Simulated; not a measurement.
# How Fe3Pb (model structure) absorbs and reflects light

What colour and refractive index does Fe3Pb (model structure) have at this level of theory? The cell was made here by substitution or stacking, whether or not such a phase is known. It was built so: All Ge replaced by Pb in the Fm-3m structure of Fe3Ge.

Method: DFT, PBE, plane-wave PAW, default files, scalar-relativistic, independent-particle optical response without local fields.

### 1. The structure

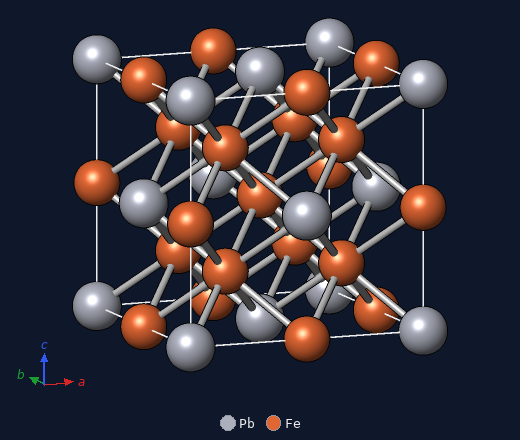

Start, viewed slightly off an axis; lead light grey, iron orange. This picture shows the conventional cell, with its axes. Some periodic images of atoms are drawn too.

### 2. Relaxation

The structure was built or cut out here, so it is relaxed before any spectrum is computed.

This step: DFT, PBE, plane-wave PAW, default files, scalar-relativistic, relaxation.

input.yaml

```yaml
crystal:
  lattice:
    - [0.0, 3.00598989, 3.00598989]
    - [3.00598989, 0.0, 3.00598989]
    - [3.00598989, 3.00598989, 0.0]
  atoms:
    - { symbol: Pb, position: [0.0, 0.0, 0.0] }
    - { symbol: Fe, position: [0.75, 0.75, 0.75], spin: 3.0 }
    - { symbol: Fe, position: [0.25, 0.25, 0.25], spin: 3.0 }
    - { symbol: Fe, position: [0.5, 0.5, 0.5], spin: 3.0 }
magnetization:
  spin_polarized: true
kpoints:
  mp_grid: { grid: [7, 7, 7] }
scf:
  occupations: { method: fermi_dirac, width: 0.05 }
hamiltonian:
  xc: pbe
  pseudopotentials: { kind: paw }
output:
  forces: true
  stress: true
relax:
  f_tol: 0.02
  max_steps: 50
  cell: {}
```

Run with:

```bash
$ dft run input.yaml --threads 2 --pin off --max-ram 5120MiB --backend cpu --events-out ev --progress --plain --runs-dir out
```

Numbers of over 12 decimals in the logs are rounded to 6 here.

The program printed:

```text
Engine: dft, x86_64-unknown-linux-gnu
Pseudopotentials: kind: paw
Pseudopotential: Pb, paw, valence charge 14, recommended cutoff 420 eV (normal), Pb.paw
Pseudopotential: Fe, paw, valence charge 16, recommended cutoff 420 eV (normal), Fe.paw
Functional definition: PBE
  parameter kappa = 0.804
  parameter beta = 0.066725
  exchange = pbe_x(kappa = kappa, mu = beta*pi^2/3)
  correlation = pbe_c(beta = beta)
Crystal: 4 atoms, lattice volume = 54.324 Å³
Basis set: ecut = 420 eV, 1067 PW (Γ), exchange–correlation on 60×60×60 points (8 copies of the dense FFT grid, shifted against one another)
Bands: 43, of which v1, the nominal top of the filled ones, is band 31 counted from 1 (30 counted from 0)
Symmetry: 48 space group operations
Space group: Fm-3m (ITA 225), of the structure as read, at distance tolerance 3.8e-5 Å
Magnetic group: BNS 225.116 (UNI 1618), of the structure as read, at distance tolerance 3.8e-5 Å
k-points: 20 of 343
Non-local potential: Pb, projectors of the file, l = 0: 2, l = 1: 2, l = 2: 2, l = 3: 2
Non-local potential: Fe, projectors of the file, l = 0: 3, l = 1: 2, l = 2: 3, l = 3: 1
PAW form: soft (Blöchl's): semilocal exchange-correlation on the pseudo side does not see the compensation charge
PAW one-centre angular grid: Pb, 590 points (default); XC on 64 Gauss nodes
PAW one-centre angular grid: Fe, 590 points (default); XC on 64 Gauss nodes
Initial density: superposition of atomic densities (chi_scale 0.1, normalization cell, long waves kept (reshape's long-wave potential 0.00 eV rms))
Starting moments: Σ|m| = 9 μB on 3 of 4 sites
Initial wavefunctions: pseudopotential atomic-orbital guess
Functional: x = pbe(κ = 0.804, μ = 0.219515), c = pbe(β = 0.066725)
SCF iter   1: F=—  HF=-25343.142217 eV  |F-HF|=—  |Δ(HF+E_count)|=         —  Δρ=3.56e-2 (↑2.73e-2 ↓3.56e-2)  dr2=2.87e0  dr2_m=1.62e-1  M=7.818 μB ∫|m|=8.142 μB  β_m=0.30  ethr=3.10e-3  ⟨swp⟩=7.0  Hψ=6861  notcnv=0  defer=4
Mixer restart at iter 1: flushing history
preconditioner: auto → Kerker (q_TF=auto, 2.789 Å⁻¹)  [metal: Δε(μ)=0.073 eV  Ē_g=11.299 eV  σ=0.050 eV  W_gap=0.34  n_scr=14 (ndim 8)  ℏωp=31.1 eV  f_vac=0.000  D(μ)=3.36/eV (n_scr^D=26)]
spin=Collinear: Kerker preconditioning applied to the charge; magnetization (m = ρ↑ − ρ↓) channel mixes plain (no charge-response kernel on spin).
SCF iter   2: F=—  HF=-25344.350237 eV  |F-HF|=—  |Δ(HF+E_count)|=    1.21e0  Δρ=2.83e-2 (↑1.98e-2 ↓2.83e-2)  dr2=1.85e0  dr2_m=8.85e-2  M=7.751 μB ∫|m|=8.081 μB  β_m=0.65  ethr=3.10e-3  ⟨swp⟩=3.0  Hψ=2474  notcnv=0  defer=150
SCF iter   3: F=—  HF=-25345.976978 eV  |F-HF|=—  |Δ(HF+E_count)|=    1.63e0  Δρ=2.04e-2 (↑1.49e-2 ↓2.04e-2)  dr2=2.33e-1  dr2_m=1.27e-1  M=7.032 μB ∫|m|=7.600 μB  β_m=0.82  ethr=2.99e-3  ⟨swp⟩=3.0  Hψ=3078  notcnv=0  defer=150
SCF iter   4: F=—  HF=-25346.050693 eV  |F-HF|=—  |Δ(HF+E_count)|=         —  Δρ=2.34e-2 (↑2.34e-2 ↓2.07e-2)  dr2=1.01e-1  dr2_m=2.12e-1  M=6.496 μB ∫|m|=7.048 μB  β_m=0.82  ethr=3.75e-4  ⟨swp⟩=3.3  Hψ=3068  notcnv=0  defer=123
Mixer restart at iter 4: flushing history
SCF iter   5: F=—  HF=-25346.061347 eV  |F-HF|=—  |Δ(HF+E_count)|=   1.07e-2  Δρ=1.04e-2 (↑1.04e-2 ↓6.40e-3)  dr2=4.26e-2  dr2_m=1.95e-2  M=6.503 μB ∫|m|=7.031 μB  β_m=0.87  ethr=1.62e-4  ⟨swp⟩=3.0  Hψ=3630  notcnv=0  defer=123
SCF iter   6: F=—  HF=-25346.064288 eV  |F-HF|=—  |Δ(HF+E_count)|=   2.94e-3  Δρ=1.07e-2 (↑1.07e-2 ↓8.36e-3)  dr2=1.21e-1  dr2_m=7.41e-3  M=6.448 μB ∫|m|=6.957 μB  β_m=0.70  ethr=6.86e-5  ⟨swp⟩=3.3  Hψ=3865  notcnv=0  defer=121
SCF iter   7: F=—  HF=-25346.039007 eV  |F-HF|=—  |Δ(HF+E_count)|=   2.53e-2  Δρ=1.29e-3 (↑1.29e-3 ↓9.61e-4)  dr2=1.35e-3  dr2_m=4.71e-5  M=6.466 μB ∫|m|=6.974 μB  β_m=0.77  ethr=6.86e-5  ⟨swp⟩=2.8  Hψ=3557  notcnv=0  defer=121
SCF iter   8: F=—  HF=-25346.039399 eV  |F-HF|=—  |Δ(HF+E_count)|=   3.91e-4  Δρ=9.43e-4 (↑9.43e-4 ↓5.59e-4)  dr2=3.77e-4  dr2_m=1.24e-4  M=6.472 μB ∫|m|=6.979 μB  β_m=0.70  ethr=2.18e-6  ⟨swp⟩=2.0  Hψ=3220  notcnv=0  defer=120
SCF iter   9: F=—  HF=-25346.039316 eV  |F-HF|=—  |Δ(HF+E_count)|=   8.30e-5  Δρ=5.45e-4 (↑2.02e-4 ↓5.45e-4)  dr2=2.20e-4  dr2_m=1.84e-5  M=6.472 μB ∫|m|=6.979 μB  β_m=0.85  ethr=6.08e-7  ⟨swp⟩=2.0  Hψ=2827  notcnv=0  defer=120
SCF iter  10: F=—  HF=-25346.039365 eV  |F-HF|=—  |Δ(HF+E_count)|=   4.94e-5  Δρ=1.26e-4 (↑1.26e-4 ↓1.19e-4)  dr2=1.32e-5  dr2_m=3.17e-6  M=6.473 μB ∫|m|=6.979 μB  β_m=0.93  ethr=3.55e-7  ⟨swp⟩=2.0  Hψ=2470  notcnv=0  defer=120
SCF iter  11: F=—  HF=-25346.039367 eV  |F-HF|=—  |Δ(HF+E_count)|=   1.56e-6  Δρ=1.57e-5 (↑1.40e-5 ↓1.57e-5)  dr2=2.91e-7  dr2_m=5.53e-9  M=6.473 μB ∫|m|=6.979 μB  β_m=0.96  ethr=2.13e-8  ⟨swp⟩=2.0  Hψ=2168  notcnv=0  defer=120
SCF iter  12: F=—  HF=-25346.039367 eV  |F-HF|=—  |Δ(HF+E_count)|=   6.67e-8  Δρ=6.70e-6 (↑6.70e-6 ↓4.74e-6)  dr2=5.85e-8  dr2_m=7.14e-10  M=6.473 μB ∫|m|=6.979 μB  β_m=0.98  ethr=4.69e-10  ⟨swp⟩=2.5  Hψ=2836  notcnv=0  defer=120
SCF iter  13: F=-25346.039367 eV  HF=-25346.039367 eV  |F-HF|=5.37e-8  |Δ(HF+E_count)|=   4.83e-9  Δρ=7.64e-6 (↑2.30e-6 ↓7.64e-6)  dr2=5.84e-8  dr2_m=3.69e-9  M=6.473 μB ∫|m|=6.979 μB  ethr=9.44e-11  ⟨swp⟩=2.9  Hψ=5338  notcnv=0
SCF 1 converged in 13 iterations: F = -25346.039367 eV  dr2 = 5.84e-8
  greatest PAW one-centre occupation: 1.003 electrons in one spin orbital (limit 2), on the Fe atom at site 2 (counted from 0), in its partial waves of l = 1
relax step   1: F+E_penalty+E_count = -25346.03936686 eV  Δ(F+E_penalty+E_count) = +0.000e0 eV  max|allowed force component| = 3.469e-18 eV/Å  Δτ_max = 0.0000 Å  P = +9.471 GPa  Ω = 54.324 Å³  (13 SCF iters, dr2 threshold 1.00e-7 eV, accepted)
Crystal: 4 atoms, lattice volume = 57.708 Å³
Basis set: ecut = 420 eV, 1139 PW (Γ), exchange–correlation on 60×60×60 points (8 copies of the dense FFT grid, shifted against one another)
Initial density: handed on by an earlier stage of this run
Starting moments: Σ|m| = 9 μB on 3 of 4 sites; this step starts from the density that it was given
Initial wavefunctions: those handed on with the density
iter 1 solved again at ethr=4.42e-5 eV; its pass at ethr=3.10e-3 eV (dr2=2.74e-2 eV) is discarded
SCF iter   1: F=—  HF=-25346.132235 eV  |F-HF|=—  |Δ(HF+E_count)|=         —  Δρ=1.22e-2 (↑1.22e-2 ↓6.50e-3)  dr2=3.19e-2  dr2_m=4.08e-2  M=6.655 μB ∫|m|=7.244 μB  β_m=0.30  ethr=4.42e-5  ⟨swp⟩=2.4  Hψ=8992  notcnv=0
preconditioner: auto → Kerker (q_TF=auto, 2.761 Å⁻¹)  [metal: Δε(μ)=0.026 eV  Ē_g=11.648 eV  σ=0.050 eV  W_gap=0.13  n_scr=14 (ndim 8)  ℏωp=30.1 eV  f_vac=0.000  D(μ)=3.29/eV (n_scr^D=26)]
[...]
SCF iter   7: F=—  HF=-25346.130604 eV  |F-HF|=—  |Δ(HF+E_count)|=   3.54e-5  Δρ=8.16e-5 (↑8.16e-5 ↓7.09e-5)  dr2=9.66e-6  dr2_m=6.94e-7  M=6.720 μB ∫|m|=7.305 μB  β_m=0.93  ethr=2.39e-7  ⟨swp⟩=2.1  Hψ=2319  notcnv=0
SCF iter   8: F=—  HF=-25346.130603 eV  |F-HF|=—  |Δ(HF+E_count)|=   1.04e-6  Δρ=2.49e-5 (↑1.04e-5 ↓2.49e-5)  dr2=7.13e-7  dr2_m=6.12e-8  M=6.720 μB ∫|m|=7.305 μB  β_m=0.96  ethr=1.56e-8  ⟨swp⟩=2.0  Hψ=2154  notcnv=0
SCF iter   9: F=—  HF=-25346.130603 eV  |F-HF|=—  |Δ(HF+E_count)|=   5.27e-8  Δρ=7.73e-6 (↑3.94e-6 ↓7.73e-6)  dr2=4.86e-8  dr2_m=3.57e-9  M=6.720 μB ∫|m|=7.305 μB  β_m=0.98  ethr=1.15e-9  ⟨swp⟩=2.0  Hψ=2258  notcnv=0
SCF iter  10: F=—  HF=-25346.130603 eV  |F-HF|=—  |Δ(HF+E_count)|=   3.81e-8  Δρ=2.18e-5 (↑5.92e-6 ↓2.18e-5)  dr2=4.80e-7  dr2_m=3.51e-8  M=6.720 μB ∫|m|=7.305 μB  β_m=0.99  ethr=7.83e-11  ⟨swp⟩=2.1  Hψ=2173  notcnv=0
SCF iter  11: F=-25346.130603 eV  HF=-25346.130603 eV  |F-HF|=1.15e-8  |Δ(HF+E_count)|=   2.54e-8  Δρ=3.58e-6 (↑1.68e-6 ↓3.58e-6)  dr2=1.28e-8  dr2_m=1.09e-9  M=6.720 μB ∫|m|=7.305 μB  ethr=7.83e-11  ⟨swp⟩=2.0  Hψ=5020  notcnv=0
SCF 2 converged in 11 iterations: F = -25346.130603 eV  dr2 = 1.28e-8
  greatest PAW one-centre occupation: 1.002 electrons in one spin orbital (limit 2), on the Fe atom at site 2 (counted from 0), in its partial waves of l = 1
relax step   2: F+E_penalty+E_count = -25346.13060333 eV  Δ(F+E_penalty+E_count) = -9.124e-2 eV  max|allowed force component| = 3.441e-17 eV/Å  Δτ_max = 0.0000 Å  P = -0.037 GPa  Ω = 57.708 Å³  energy of the carried Pulay correction = -1.389e-3 eV  (11 SCF iters, dr2 threshold 4.00e-7 eV, accepted)
Initial wavefunctions: pseudopotential atomic-orbital guess (no wavefunctions were taken with the density)
iter 1 solved again at ethr=9.92e-8 eV; its pass at ethr=3.10e-3 eV (dr2=6.15e-5 eV) is discarded
SCF iter   1: F=—  HF=-25346.128888 eV  |F-HF|=—  |Δ(HF+E_count)|=         —  Δρ=8.61e-4 (↑8.61e-4 ↓5.62e-4)  dr2=3.12e-5  dr2_m=1.87e-5  M=6.721 μB ∫|m|=7.306 μB  β_m=0.65  ethr=9.92e-8  ⟨swp⟩=3.9  Hψ=12319  notcnv=0
preconditioner: auto → Kerker (q_TF=auto, 2.258 Å⁻¹)  [metal: Δε(μ)=0.030 eV  Ē_g=11.602 eV  σ=0.050 eV  W_gap=0.15  n_scr=14 (ndim 8)  ℏωp=30.1 eV  f_vac=0.000  D(μ)=3.59/eV (n_scr^D=26)]
spin=Collinear: Kerker preconditioning applied to the charge; magnetization (m = ρ↑ − ρ↓) channel mixes plain (no charge-response kernel on spin).
SCF iter   2: F=—  HF=-25346.131793 eV  |F-HF|=—  |Δ(HF+E_count)|=   2.91e-3  Δρ=3.07e-4 (↑3.07e-4 ↓2.00e-4)  dr2=3.12e-6  dr2_m=2.48e-6  M=6.721 μB ∫|m|=7.306 μB  β_m=0.63  ethr=5.04e-8  ⟨swp⟩=1.1  Hψ=1725  notcnv=0
SCF iter   3: F=—  HF=-25346.132211 eV  |F-HF|=—  |Δ(HF+E_count)|=   4.18e-4  Δρ=3.34e-5 (↑3.34e-5 ↓1.85e-5)  dr2=1.11e-7  dr2_m=1.12e-7  M=6.721 μB ∫|m|=7.306 μB  β_m=0.57  ethr=5.03e-9  ⟨swp⟩=2.0  Hψ=2476  notcnv=0
SCF iter   4: F=—  HF=-25346.132214 eV  |F-HF|=—  |Δ(HF+E_count)|=   2.45e-6  Δρ=1.57e-5 (↑8.96e-6 ↓1.57e-5)  dr2=1.79e-7  dr2_m=1.92e-8  M=6.721 μB ∫|m|=7.306 μB  β_m=0.79  ethr=1.80e-10  ⟨swp⟩=2.0  Hψ=2986  notcnv=0
SCF iter   5: F=—  HF=-25346.132215 eV  |F-HF|=—  |Δ(HF+E_count)|=   8.22e-7  Δρ=1.28e-5 (↑3.77e-6 ↓1.28e-5)  dr2=8.68e-8  dr2_m=3.02e-8  M=6.721 μB ∫|m|=7.305 μB  β_m=0.89  ethr=1.80e-10  ⟨swp⟩=2.0  Hψ=2257  notcnv=0
SCF iter   6: F=—  HF=-25346.132215 eV  |F-HF|=—  |Δ(HF+E_count)|=   2.24e-7  Δρ=8.26e-6 (↑8.26e-6 ↓2.68e-6)  dr2=3.28e-8  dr2_m=6.11e-9  M=6.720 μB ∫|m|=7.305 μB  β_m=0.95  ethr=1.40e-10  ⟨swp⟩=2.1  Hψ=2975  notcnv=0
SCF iter   7: F=—  HF=-25346.132215 eV  |F-HF|=—  |Δ(HF+E_count)|=   1.39e-8  Δρ=1.88e-6 (↑1.88e-6 ↓1.69e-6)  dr2=4.14e-9  dr2_m=4.82e-10  M=6.720 μB ∫|m|=7.305 μB  β_m=0.73  ethr=5.28e-11  ⟨swp⟩=2.0  Hψ=2733  notcnv=0
SCF iter   8: F=—  HF=-25346.132215 eV  |F-HF|=—  |Δ(HF+E_count)|=  5.60e-10  Δρ=1.09e-6 (↑2.73e-7 ↓1.09e-6)  dr2=1.12e-9  dr2_m=1.10e-10  M=6.720 μB ∫|m|=7.305 μB  β_m=0.86  ethr=6.68e-12  ⟨swp⟩=2.0  Hψ=2671  notcnv=0
SCF iter   9: F=—  HF=-25346.132202 eV  |F-HF|=—  |Δ(HF+E_count)|=   1.28e-5  Δρ=5.06e-7 (↑5.06e-7 ↓4.46e-7)  dr2=7.65e-11  dr2_m=6.30e-11  M=6.720 μB ∫|m|=7.305 μB  β_m=0.93  ethr=1.80e-12  ⟨swp⟩=2.3  Hψ=2984  notcnv=0
SCF iter  10: F=—  HF=-25346.132202 eV  |F-HF|=—  |Δ(HF+E_count)|=  2.15e-10  Δρ=1.85e-7 (↑1.52e-7 ↓1.85e-7)  dr2=7.49e-12  dr2_m=9.92e-12  M=6.720 μB ∫|m|=7.305 μB  β_m=0.97  ethr=1.00e-12  ⟨swp⟩=2.1  Hψ=2022  notcnv=0
SCF iter  11: F=—  HF=-25346.132202 eV  |F-HF|=—  |Δ(HF+E_count)|=  2.91e-11  Δρ=6.01e-8 (↑6.01e-8 ↓3.13e-8)  dr2=9.67e-13  dr2_m=6.97e-13  M=6.720 μB ∫|m|=7.305 μB  β_m=0.98  ethr=1.00e-12  ⟨swp⟩=1.0  Hψ=1720  notcnv=0
SCF iter  12: F=-25346.132202 eV  HF=-25346.132202 eV  |F-HF|=1.82e-11  |Δ(HF+E_count)|=  3.64e-12  Δρ=1.39e-7 (↑3.50e-8 ↓1.39e-7)  dr2=2.02e-11  dr2_m=1.51e-12  M=6.720 μB ∫|m|=7.305 μB  ethr=1.00e-12  ⟨swp⟩=2.8  Hψ=5045  notcnv=0
SCF 3 converged in 12 iterations: F = -25346.132202 eV  dr2 = 2.02e-11
relax step   3: F+E_penalty+E_count = -25346.13220194 eV  Δ(F+E_penalty+E_count) = -1.599e-3 eV  max|allowed force component| = 2.891e-17 eV/Å  Δτ_max = 0.0000 Å  P = +0.000 GPa  Ω = 57.708 Å³  stress off target by 2.01e-4 GPa  SCF on the basis re-selected at this cell (its energy is not comparable with the rows above)  (12 SCF iters)
basis re-selected at this cell: Δ(F+E_penalty+E_count) = -1.599e-3 eV, ΔP = +0.038 GPa vs the last step (what re-selecting the basis moved, of the pressure what is left beyond the Pulay correction that the steps carried, after the strain that the cell walked since its last selection, with what the two solves' SCF thresholds leave and, on support functions, any second-order correction that the steps lacked; it is no m [...]
SCF converged after 12 iterations
Magnetization: 6.7203 μB (34.3601 up, 27.6399 down)
Absolute magnetization: 7.3083 μB (∫|ρ↑−ρ↓|, with the PAW one-centre terms)
Spin contamination: 0.1499 ħ² per cell (⟨S²⟩ above its minimum at these occupations)
Per-site moments (μB) at R_I (Å): [(-0.042888, 1.095695), (2.155127, 1.095695), (2.155127, 1.095695), (2.656492, 1.095695)]
Free energy (F): -25346.132202 eV
Harris-Foulkes:  -25346.132202 eV  (|F-HF|=1.82e-11)
Internal energy: -25346.102539 eV  (E = F + TS)
E sigma→0 (E₀):  -25346.117371 eV
Entropy (-TS):   -0.029663 eV (-7.416 meV/atom)
Fermi energy:    17.242419 eV
--- Per-component energies (eV) ---
  E_band       = -652.661580
  E_kinetic    = 1344.816694
  E_local      = -7616.687432  (includes V_loc(G=0)·N_el)
  E_nonlocal   = 1018.429501
  E_hartree    = 3220.053682
  E_xc         = -570.729196
  E_vxc        = -583.616516  (∫ρ·V_xc dr)
  E_paw        = -14519.439647  (= ΣΔE_a)
  E_vpaw       = -1255.713555  (= ΣTr[D̂ρ^β])
  E_aug_tail   = 0.002328  (compensation charges beyond the density's cutoff)
  E_ewald      = -8222.548468
  E_smearing   = -0.029663  (= −TS)
  E_closure    = -0.000000  (closes the sum)
  Σ components = -25346.132202   (vs F -25346.132202, Δ=0.00e0)
--- Forces (eV/Å), atoms counted from 1 ---
  atom   1  Pb    -0.00000000     0.00000000    -0.00000000
  atom   2  Fe    -0.00000000    -0.00000000    -0.00000000
  atom   3  Fe     0.00000000     0.00000000     0.00000000
  atom   4  Fe     0.00000000    -0.00000000     0.00000000
  max |Σ_I F_I| component: 2.31e-18 eV/Å
--- Stress (GPa, compression-positive) ---
        0.000201       0.000000       0.000000
        0.000000       0.000201       0.000000
        0.000000       0.000000       0.000201
  P = ⅓ Tr σ = 0.0002 GPa (0.002 kbar)
--- Relaxed structure (2 steps of the walk, 2 accepted, 1 SCFs on fresh bases) ---
  F+E_penalty+E_count = -25346.13220194 eV   max|allowed force component| = 2.891e-17 eV/Å   (the final SCF, on the basis selected at the relaxed cell)
  cell:  # Å, volume = 57.7078 Å³
    - [0, 3.067149, 3.067149]
    - [3.067149, 0, 3.067149]
    - [3.067149, 3.067149, 0]
  atoms:
    - { symbol: Pb, position: [0, 0, 0] }
    - { symbol: Fe, position: [0.75, 0.75, 0.75] }
    - { symbol: Fe, position: [0.25, 0.25, 0.25] }
    - { symbol: Fe, position: [0.5, 0.5, 0.5] }
```

It took 7.2 s on 2 threads of Intel Xeon 6975P-C (Granite Rapids), shared host; peak memory 0.47 GiB; 13 s of CPU time.

Relaxation path:

```csv
step,energy less that of the first step (eV),largest force component (eV/Å),pressure (GPa),volume (Å³)
1,0.0000,0.0000,9.47,54.32
2,-0.0912,0.0000,-0.04,57.71
3*,-0.0928,0.0000,0.00,57.71
```

Relaxation steps marked * repeat the geometry before them on a plane-wave basis chosen anew for their cell, so energy and pressure can jump there.

Forces are held to the 48 operations that the run works with; a distortion that breaks them can't arise in this run.

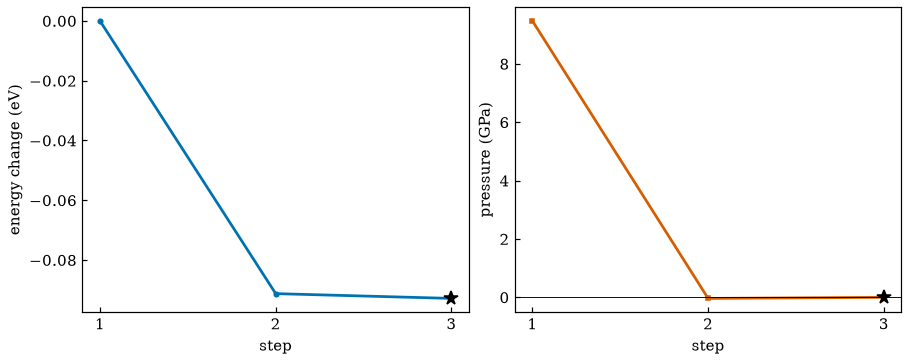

Energy and pressure along the relaxation. Stars mark steps on a basis chosen anew.

```csv
"conventional cell, symmetrised",before,after,change
a (Å),6.012,6.134,+2.0 %
b (Å),6.012,6.134,+2.0 %
c (Å),6.012,6.134,+2.0 %
volume (Å³/atom),13.58,14.43,+6.2 %
```

Final coordinates:

```xyz
4
Lattice="0.0000 3.0671 3.0671 3.0671 0.0000 3.0671 3.0671 3.0671 0.0000" Properties=species:S:1:pos:R:3 pbc="T T T"
Pb    0.0000    0.0000    0.0000
Fe    4.6007    4.6007    4.6007
Fe    1.5336    1.5336    1.5336
Fe    3.0671    3.0671    3.0671
```

The relaxation ends with a pressure of 0.00 GPa.

(Part 1 of 2 ends here.)

[Logs are printed without paths, hosts, clocks, repeated set-up lines and the standing remarks that a program may print on its own settings, such as how far it seeks lower states.]

[Hosts, paths, dates, database ids (printed as entryN), source tags and the programs' standing remarks are cut or masked in the printed files.]
